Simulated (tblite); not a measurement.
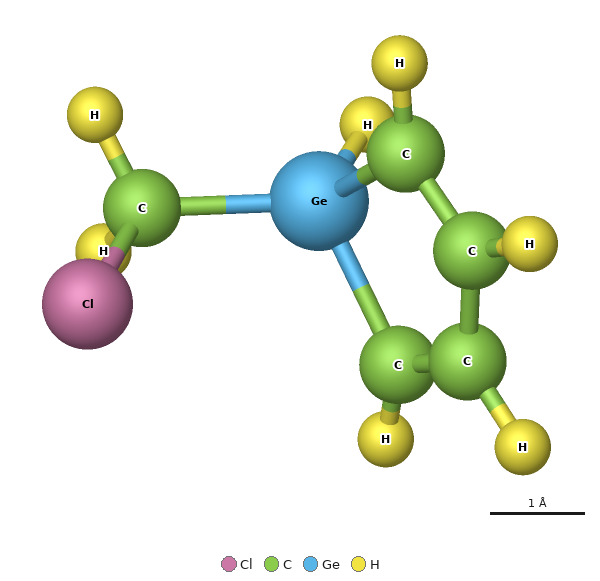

The input geometry (ball-and-stick view, seen at a tilt). Sticks mark near contacts. Bond lengths as drawn: C–C 1.31 to 1.41 Å, C–Cl 1.78 Å, C–Ge 1.89 to 1.95 Å, C–H 1.05 to 1.13 Å and Ge–H 1.53 Å.

**C5H7ClGe: geometry relaxation (part 1 of 3)**

- system: C5H7ClGe
- method: GFN2-xTB geometry optimisation, gas phase (tblite 0.8.0)

It belongs to a series of runs on one base structure; here: H on Ge replaced by CH2Cl.

The input
```
{"job": {"kind": "relax", "xc": "GFN2-xTB", "basis": "xTB"}, "charge": 0, "multiplicity": 1}
Cl     1.766300     1.108100     1.861300
C      2.157000     0.126600     0.426700
Ge     0.652000    -0.392300    -0.599600
C     -0.600600     1.063800    -0.907300
C     -1.713000     0.724900    -0.286500
C     -1.789000    -0.510200     0.393600
C     -0.734000    -1.288900     0.407800
H      2.825500    -0.712200     0.731200
H      2.808700     0.777800    -0.217600
H      0.968900    -1.174200    -1.873500
H     -0.394800     1.935500    -1.452600
H     -2.586900     1.428500    -0.334500
H     -2.719100    -0.835000     0.939500
H     -0.641700    -2.252800     0.889100
```

The first line tells a small driver script what to run in tblite; the rest is the geometry in Å.

Launch command:
```bash
OMP_NUM_THREADS=1 python <driver script> task.json out
```

The program's output
```
step      E/eV     max force
  0    -561.80660    3.150
  1    -562.06314    1.249
  2    -562.09915    0.451
  3    -562.11606    0.459
  4    -562.14705    0.389
  5    -562.16619    0.368
  6    -562.17856    0.274
  7    -562.18591    0.265
  8    -562.19115    0.182
  9    -562.19498    0.170
 10    -562.19734    0.104
 11    -562.19838    0.075
 12    -562.19893    0.071
 13    -562.19950    0.093
 14    -562.20002    0.077
 15    -562.20034    0.041
 16    -562.20051    0.038
 17    -562.20066    0.042
 18    -562.20082    0.047
 19    -562.20095    0.034
 20    -562.20105    0.033
 21    -562.20114    0.032
 22    -562.20127    0.035
 23    -562.20144    0.039
 24    -562.20161    0.031
 25    -562.20174    0.028
 26    -562.20185    0.029
 27    -562.20195    0.029
 28    -562.20205    0.027
 29    -562.20215    0.025
 30    -562.20222    0.020
 31    -562.20226    0.017
 32    -562.20230    0.020
 33    -562.20234    0.022
 34    -562.20240    0.023
 35    -562.20246    0.030
 36    -562.20254    0.029
 37    -562.20263    0.027
 38    -562.20271    0.024
 39    -562.20276    0.018
 40    -562.20279    0.015
 41    -562.20283    0.022
 42    -562.20288    0.028
 43    -562.20294    0.023
 44    -562.20297    0.014
 45    -562.20299    0.011
 46    -562.20300    0.010
```

Trajectory as extended XYZ (Å, eV, eV/Å), 47 frames, from step=0 to step=46
```
14
Properties=species:S:1:pos:R:3:forces:R:3 step=0 energy=-561.80660
Cl    1.7663    1.1081    1.8613   -0.1340  -0.2900  -0.2140
C     2.1570    0.1266    0.4267    2.7820   0.5450   0.1780
Ge    0.6520   -0.3923   -0.5996   -0.9950  -0.6170  -1.0470
C    -0.6006    1.0638   -0.9073    1.1960  -0.8600  -0.0110
C    -1.7130    0.7249   -0.2865   -2.0070   2.3420  -0.5860
C    -1.7890   -0.5102    0.3936   -2.4190  -1.1580   1.6520
C    -0.7340   -1.2889    0.4078    1.4780  -1.0870   0.0280
H     2.8255   -0.7122    0.7312   -0.5790   0.5070   0.0120
H     2.8087    0.7778   -0.2176   -0.4300  -0.4070   0.5410
H     0.9689   -1.1742   -1.8735    0.2750   0.1540   0.2100
H    -0.3948    1.9355   -1.4526   -0.1860   0.9140  -0.4140
H    -2.5869    1.4285   -0.3345    0.5960  -0.8470   0.2860
H    -2.7191   -0.8350    0.9395    0.7430   0.6270  -0.6590
H    -0.6417   -2.2528    0.8891   -0.3210   0.1760   0.0240
14
Properties=species:S:1:pos:R:3:forces:R:3 step=1 energy=-562.06314
Cl    1.7644    1.1040    1.8583   -0.0710  -0.2610  -0.2000
C     2.1968    0.1344    0.4293    0.7690   0.2460  -0.0390
Ge    0.6378   -0.4011   -0.6145   -0.0500  -0.3930  -0.3050
C    -0.5835    1.0515   -0.9075   -0.4110  -0.0800   0.1410
C    -1.7417    0.7583   -0.2948    0.5360  -0.4350  -0.0610
C    -1.8236   -0.5268    0.4172    1.1880  -0.2250  -0.2660
C    -0.7129   -1.3044    0.4082   -0.9910   0.7580  -0.0520
H     2.8172   -0.7050    0.7314   -0.0520   0.0160   0.1990
H     2.8026    0.7720   -0.2099    0.1870   0.1130   0.0760
H     0.9729   -1.1720   -1.8704    0.2560   0.0580   0.0280
H    -0.3975    1.9486   -1.4585   -0.1690   0.2710  -0.0760
H    -2.5784    1.4164   -0.3304   -0.5180   0.2260   0.1380
H    -2.7085   -0.8260    0.9301   -0.5150   0.0670   0.1650
H    -0.6463   -2.2503    0.8895   -0.1580  -0.3600   0.2540
14
Properties=species:S:1:pos:R:3:forces:R:3 step=2 energy=-562.09915
Cl    1.7633    1.1003    1.8554   -0.0660  -0.2240  -0.1690
C     2.2104    0.1383    0.4290    0.2490   0.0900  -0.0530
Ge    0.6358   -0.4070   -0.6199    0.1410  -0.2150  -0.1090
C    -0.5870    1.0493   -0.9057   -0.0420   0.2070  -0.1790
C    -1.7378    0.7562   -0.2964   -0.0010  -0.2580   0.0720
C    -1.8120   -0.5313    0.4162   -0.2590   0.3400  -0.0260
C    -0.7233   -1.2964    0.4076    0.0750  -0.3660   0.1300
H     2.8158   -0.7041    0.7339    0.0790  -0.0840   0.2220
H     2.8044    0.7728   -0.2082    0.3630   0.2590  -0.0700
H     0.9765   -1.1710   -1.8698    0.2600  -0.0030  -0.0620
H    -0.3999    1.9533   -1.4600   -0.2000   0.0560   0.0490
H    -2.5841    1.4180   -0.3283   -0.2570   0.0140   0.1520
H    -2.7140   -0.8243    0.9313   -0.1560   0.1640  -0.0220
H    -0.6488   -2.2546    0.8927   -0.1870   0.0180   0.0650
14
Properties=species:S:1:pos:R:3:forces:R:3 step=3 energy=-562.11606
Cl    1.7619    1.0956    1.8519   -0.0730  -0.1780  -0.1250
C     2.2190    0.1410    0.4282    0.1000   0.0020  -0.1090
Ge    0.6372   -0.4122   -0.6234    0.1160  -0.0680   0.0120
C    -0.5886    1.0517   -0.9079    0.0090   0.0410  -0.1200
C    -1.7368    0.7518   -0.2959   -0.2010   0.0880  -0.0150
C    -1.8125   -0.5276    0.4157   -0.2400   0.0700   0.0900
C    -0.7253   -1.2995    0.4093    0.0320  -0.2030   0.0570
H     2.8164   -0.7050    0.7382    0.1100  -0.0680   0.1920
H     2.8104    0.7770   -0.2086    0.3810   0.2460  -0.0710
H     0.9817   -1.1708   -1.8705    0.2620  -0.0410  -0.1160
H    -0.4037    1.9558   -1.4598   -0.1910   0.0820   0.0280
H    -2.5898    1.4187   -0.3252   -0.0530  -0.1390   0.1540
H    -2.7180   -0.8211    0.9312   -0.0660   0.1940  -0.0650
H    -0.6525   -2.2557    0.8948   -0.1860  -0.0250   0.0880
14
Properties=species:S:1:pos:R:3:forces:R:3 step=4 energy=-562.14705
Cl    1.7569    1.0813    1.8414   -0.0950  -0.0560  -0.0170
C     2.2413    0.1467    0.4231   -0.1050  -0.1560  -0.2440
Ge    0.6418   -0.4246   -0.6305    0.0260   0.2150   0.2220
C    -0.5923    1.0547   -0.9139   -0.0790  -0.1920   0.0310
C    -1.7405    0.7484   -0.2968   -0.1370   0.3440  -0.1200
C    -1.8152   -0.5233    0.4178   -0.2030  -0.1450   0.1260
C    -0.7326   -1.3061    0.4132    0.0410  -0.0170  -0.0380
H     2.8203   -0.7080    0.7517    0.1480   0.0290   0.0680
H     2.8326    0.7915   -0.2107    0.3250   0.1020   0.0150
H     0.9996   -1.1713   -1.8752    0.2450  -0.0960  -0.1860
H    -0.4168    1.9646   -1.4595   -0.1520   0.0430   0.0180
H    -2.6021    1.4154   -0.3147    0.1310  -0.2320   0.1190
H    -2.7286   -0.8093    0.9295    0.0290   0.1840  -0.0770
H    -0.6651   -2.2604    0.9023   -0.1720  -0.0230   0.0810
14
Properties=species:S:1:pos:R:3:forces:R:3 step=5 energy=-562.16619
Cl    1.7511    1.0685    1.8325   -0.1020   0.0180   0.0240
C     2.2587    0.1488    0.4143   -0.1440  -0.1890  -0.2520
Ge    0.6457   -0.4312   -0.6326   -0.0290   0.2930   0.2200
C    -0.5981    1.0540   -0.9178    0.0530  -0.1240  -0.0350
C    -1.7433    0.7494   -0.2994   -0.2360   0.2350   0.0160
C    -1.8197   -0.5212    0.4205    0.0020  -0.2030   0.0300
C    -0.7385   -1.3115    0.4159   -0.0540   0.1360  -0.0590
H     2.8259   -0.7096    0.7639    0.1490   0.1200  -0.0620
H     2.8562    0.8046   -0.2115    0.2170  -0.0660   0.1150
H     1.0188   -1.1734   -1.8822    0.1940  -0.0730  -0.1320
H    -0.4302    1.9724   -1.4589   -0.1200  -0.0810   0.0540
H    -2.6112    1.4098   -0.3040    0.1890  -0.2060   0.0680
H    -2.7375   -0.7965    0.9272    0.0280   0.1330  -0.0390
H    -0.6787   -2.2646    0.9100   -0.1450   0.0050   0.0520
14
Properties=species:S:1:pos:R:3:forces:R:3 step=6 energy=-562.17856
Cl    1.7448    1.0590    1.8258   -0.0900   0.0380   0.0000
C     2.2702    0.1476    0.4036   -0.1110  -0.1220  -0.1450
Ge    0.6484   -0.4319   -0.6314   -0.0500   0.2310   0.0840
C    -0.6011    1.0532   -0.9225   -0.1490  -0.1650   0.1070
C    -1.7490    0.7511   -0.2996    0.1130   0.0640  -0.0220
C    -1.8223   -0.5212    0.4218   -0.0290  -0.0910  -0.0310
C    -0.7442   -1.3139    0.4174    0.0070   0.0960  -0.0350
H     2.8328   -0.7085    0.7719    0.1340   0.1540  -0.1560
H     2.8779    0.8131   -0.2099    0.1090  -0.1860   0.1690
H     1.0368   -1.1759   -1.8892    0.1260  -0.0070  -0.0100
H    -0.4426    1.9761   -1.4570   -0.0690  -0.0760   0.0190
H    -2.6162    1.4030   -0.2947    0.0880  -0.0780   0.0290
H    -2.7446   -0.7848    0.9252    0.0360   0.0730  -0.0120
H    -0.6916   -2.2673    0.9165   -0.1140   0.0670   0.0030
14
Properties=species:S:1:pos:R:3:forces:R:3 step=7 energy=-562.18591
Cl    1.7397    1.0547    1.8222   -0.0720   0.0210  -0.0450
C     2.2737    0.1446    0.3953   -0.0510  -0.0160  -0.0110
Ge    0.6492   -0.4279   -0.6291   -0.0390   0.0850  -0.0550
C    -0.6058    1.0500   -0.9230    0.0350   0.0070  -0.0210
C    -1.7492    0.7524   -0.3000   -0.0390  -0.1160   0.1190
C    -1.8251   -0.5219    0.4216    0.0800  -0.0350  -0.0820
C    -0.7463   -1.3143    0.4177   -0.0340   0.1090  -0.0110
H     2.8391   -0.7051    0.7731    0.1110   0.1170  -0.1790
H     2.8914    0.8141   -0.2059    0.0460  -0.2090   0.1560
H     1.0486   -1.1772   -1.8930    0.0730   0.0550   0.0930
H    -0.4505    1.9763   -1.4555   -0.0510  -0.1160   0.0270
H    -2.6174    1.3983   -0.2894    0.0320   0.0010   0.0050
H    -2.7476   -0.7773    0.9240   -0.0110   0.0230   0.0210
H    -0.7005   -2.2671    0.9198   -0.0810   0.0740  -0.0170
14
Properties=species:S:1:pos:R:3:forces:R:3 step=8 energy=-562.19115
Cl    1.7355    1.0532    1.8197   -0.0560  -0.0020  -0.0750
C     2.2729    0.1420    0.3901   -0.0050   0.0540   0.0960
Ge    0.6488   -0.4227   -0.6281   -0.0140  -0.0450  -0.1380
C    -0.6075    1.0481   -0.9237   -0.0400   0.0130   0.0280
C    -1.7506    0.7516   -0.2977    0.0780  -0.1420   0.0570
C    -1.8259   -0.5232    0.4200    0.0040   0.0400  -0.0510
C    -0.7473   -1.3125    0.4175    0.0300   0.0250   0.0070
H     2.8452   -0.7007    0.7695    0.0830   0.0430  -0.1510
H     2.8998    0.8099   -0.2004    0.0250  -0.1540   0.0930
H     1.0564   -1.1771   -1.8934    0.0410   0.0890   0.1470
H    -0.4557    1.9736   -1.4540   -0.0300  -0.0510  -0.0130
H    -2.6164    1.3952   -0.2865   -0.0460   0.0660   0.0020
H    -2.7489   -0.7727    0.9236   -0.0190  -0.0120   0.0270
H    -0.7070   -2.2651    0.9210   -0.0510   0.0740  -0.0290
14
Properties=species:S:1:pos:R:3:forces:R:3 step=9 energy=-562.19498
Cl    1.7314    1.0526    1.8168   -0.0490  -0.0100  -0.0700
C     2.2712    0.1407    0.3883    0.0120   0.0630   0.1300
Ge    0.6481   -0.4192   -0.6294    0.0170  -0.1110  -0.1280
C    -0.6095    1.0462   -0.9230    0.0020   0.0470  -0.0030
C    -1.7503    0.7496   -0.2955   -0.0020  -0.0820   0.0320
C    -1.8269   -0.5241    0.4183   -0.0100   0.0460  -0.0050
C    -0.7470   -1.3104    0.4172    0.0350  -0.0100   0.0080
H     2.8512   -0.6966    0.7636    0.0530  -0.0320  -0.0970
H     2.9059    0.8036   -0.1947    0.0270  -0.0620   0.0160
H     1.0625   -1.1753   -1.8909    0.0300   0.0870   0.1380
H    -0.4597    1.9706   -1.4533   -0.0210  -0.0110  -0.0310
H    -2.6158    1.3939   -0.2846   -0.0480   0.0680   0.0030
H    -2.7495   -0.7699    0.9237   -0.0240  -0.0350   0.0290
H    -0.7124   -2.2621    0.9212   -0.0200   0.0440  -0.0220
14
Properties=species:S:1:pos:R:3:forces:R:3 step=10 energy=-562.19734
Cl    1.7274    1.0518    1.8135   -0.0470   0.0000  -0.0350
C     2.2708    0.1408    0.3890    0.0130   0.0260   0.0860
Ge    0.6479   -0.4189   -0.6325    0.0270  -0.0850  -0.0450
C    -0.6108    1.0454   -0.9227   -0.0070   0.0260   0.0010
C    -1.7508    0.7476   -0.2938   -0.0200   0.0070  -0.0180
C    -1.8275   -0.5245    0.4175   -0.0290   0.0310   0.0340
C    -0.7466   -1.3089    0.4171    0.0280  -0.0230  -0.0010
H     2.8564   -0.6945    0.7582    0.0250  -0.0740  -0.0480
H     2.9112    0.7987   -0.1906    0.0220   0.0060  -0.0290
H     1.0678   -1.1727   -1.8869    0.0360   0.0530   0.0820
H    -0.4632    1.9687   -1.4535   -0.0140   0.0180  -0.0430
H    -2.6161    1.3938   -0.2829   -0.0290   0.0500   0.0050
H    -2.7505   -0.7683    0.9242   -0.0070  -0.0470   0.0240
H    -0.7167   -2.2596    0.9212    0.0040   0.0110  -0.0120
14
Properties=species:S:1:pos:R:3:forces:R:3 step=11 energy=-562.19838
Cl    1.7246    1.0511    1.8111   -0.0450   0.0110  -0.0050
C     2.2716    0.1414    0.3906    0.0150  -0.0110   0.0220
Ge    0.6484   -0.4204   -0.6347    0.0170  -0.0210   0.0330
C    -0.6118    1.0454   -0.9226   -0.0010   0.0100  -0.0050
C    -1.7515    0.7471   -0.2934   -0.0330   0.0430  -0.0250
C    -1.8281   -0.5243    0.4179   -0.0140   0.0150   0.0380
C    -0.7464   -1.3084    0.4170    0.0000  -0.0090  -0.0090
H     2.8593   -0.6949    0.7552    0.0060  -0.0710  -0.0230
H     2.9146    0.7969   -0.1892    0.0060   0.0220  -0.0310
H     1.0715   -1.1706   -1.8839    0.0460   0.0190   0.0270
H    -0.4654    1.9685   -1.4544   -0.0110   0.0150  -0.0390
H    -2.6170    1.3944   -0.2817   -0.0070   0.0320   0.0040
H    -2.7514   -0.7680    0.9248    0.0070  -0.0470   0.0200
H    -0.7190   -2.2585    0.9213    0.0160  -0.0070  -0.0050
14
Properties=species:S:1:pos:R:3:forces:R:3 step=12 energy=-562.19893
Cl    1.7223    1.0507    1.8097   -0.0370   0.0120   0.0070
C     2.2728    0.1415    0.3915    0.0170  -0.0290  -0.0180
Ge    0.6489   -0.4217   -0.6352    0.0030   0.0260   0.0660
C    -0.6123    1.0456   -0.9228   -0.0050   0.0000  -0.0050
C    -1.7524    0.7474   -0.2937   -0.0210   0.0410  -0.0170
C    -1.8285   -0.5239    0.4187   -0.0010   0.0080   0.0250
C    -0.7466   -1.3084    0.4169   -0.0190   0.0040  -0.0090
H     2.8608   -0.6965    0.7536   -0.0060  -0.0510  -0.0130
H     2.9166    0.7967   -0.1891   -0.0100   0.0140  -0.0170
H     1.0743   -1.1693   -1.8821    0.0500   0.0000  -0.0020
H    -0.4669    1.9688   -1.4555   -0.0080   0.0030  -0.0320
H    -2.6178    1.3954   -0.2810    0.0020   0.0230   0.0010
H    -2.7519   -0.7686    0.9255    0.0170  -0.0410   0.0170
H    -0.7199   -2.2583    0.9214    0.0190  -0.0110  -0.0030
14
Properties=species:S:1:pos:R:3:forces:R:3 step=13 energy=-562.19950
Cl    1.7193    1.0506    1.8085   -0.0210   0.0040   0.0080
C     2.2742    0.1411    0.3923    0.0150  -0.0350  -0.0420
Ge    0.6495   -0.4224   -0.6344   -0.0100   0.0600   0.0700
C    -0.6129    1.0460   -0.9231   -0.0090  -0.0050  -0.0050
C    -1.7536    0.7483   -0.2942   -0.0050   0.0230   0.0020
C    -1.8289   -0.5231    0.4199    0.0110   0.0040   0.0060
C    -0.7471   -1.3083    0.4166   -0.0320   0.0160  -0.0030
H     2.8621   -0.6991    0.7516   -0.0170  -0.0220  -0.0030
H     2.9182    0.7966   -0.1894   -0.0240   0.0000   0.0010
H     1.0782   -1.1679   -1.8802    0.0480  -0.0100  -0.0170
H    -0.4684    1.9691   -1.4573   -0.0060  -0.0130  -0.0220
H    -2.6187    1.3970   -0.2802    0.0080   0.0160  -0.0040
H    -2.7521   -0.7702    0.9265    0.0220  -0.0290   0.0130
H    -0.7204   -2.2581    0.9213    0.0190  -0.0090  -0.0040
14
Properties=species:S:1:pos:R:3:forces:R:3 step=14 energy=-562.20002
Cl    1.7160    1.0507    1.8074    0.0010  -0.0140   0.0000
C     2.2755    0.1401    0.3925    0.0070  -0.0270  -0.0420
Ge    0.6499   -0.4220   -0.6325   -0.0170   0.0640   0.0390
C    -0.6137    1.0464   -0.9234   -0.0130  -0.0040  -0.0040
C    -1.7548    0.7494   -0.2946    0.0100   0.0030   0.0200
C    -1.8293   -0.5220    0.4212    0.0130   0.0010  -0.0100
C    -0.7480   -1.3080    0.4163   -0.0270   0.0200   0.0040
H     2.8631   -0.7021    0.7493   -0.0250   0.0030   0.0100
H     2.9190    0.7962   -0.1895   -0.0290  -0.0080   0.0130
H     1.0827   -1.1666   -1.8783    0.0390  -0.0080  -0.0120
H    -0.4699    1.9689   -1.4596   -0.0040  -0.0220  -0.0150
H    -2.6193    1.3991   -0.2798    0.0090   0.0090  -0.0070
H    -2.7516   -0.7725    0.9279    0.0210  -0.0120   0.0090
H    -0.7203   -2.2580    0.9210    0.0140  -0.0040  -0.0050
```

The GFN2-xTB geometry optimisation behind this (14 atoms in its input) took 0.96 s of wall time on one thread of Intel Xeon at 2.5 GHz, with a peak memory of 0.18 GiB. The host was shared with other jobs.
